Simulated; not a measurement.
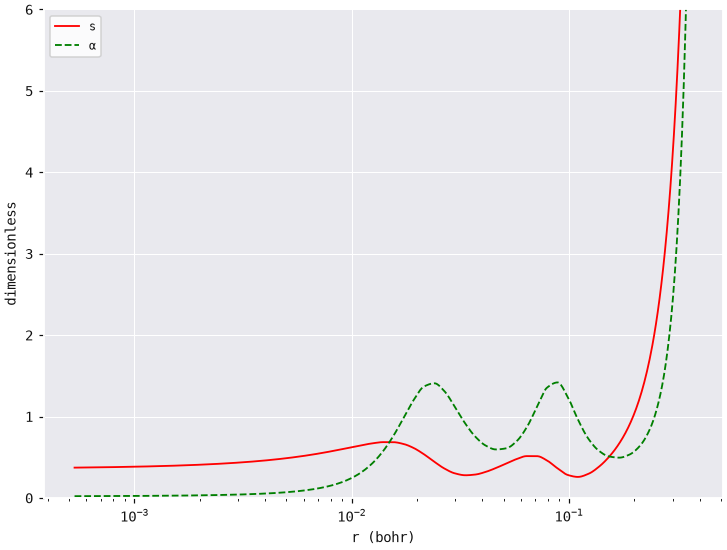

System: the Am⁷⁰⁺ ion, configuration [Ar] 3d7 (high spin). Method: non-relativistic Kohn-Sham, r2SCAN, spin-polarised, spherical densities, point nucleus; computed with the in-house radial solver.

The plot shows the reduced density gradient s and the kinetic indicator α = (τ − τW)/τunif, the ingredients of GGAs and meta-GGAs.

**Describe it and give its main numbers.**

s starts near 0.37 at the inner end, has maxima between the shells at r = 0.014 bohr (0.69) and 0.064 bohr (0.51), and grows in the tail, to 11.0 at 0.37 bohr (off the top of the plot). α peaks at r = 0.024 bohr (1.4) and 0.088 bohr (1.4), where shells overlap, and is small where one s orbital dominates. In the tail α rises again, to 9.7 at the end, as it does where the highest occupied level has l > 0.

The run behind this took 0.07 s (wall time) on one thread of Arm Neoverse V2. The host was shared, so the time is rough.
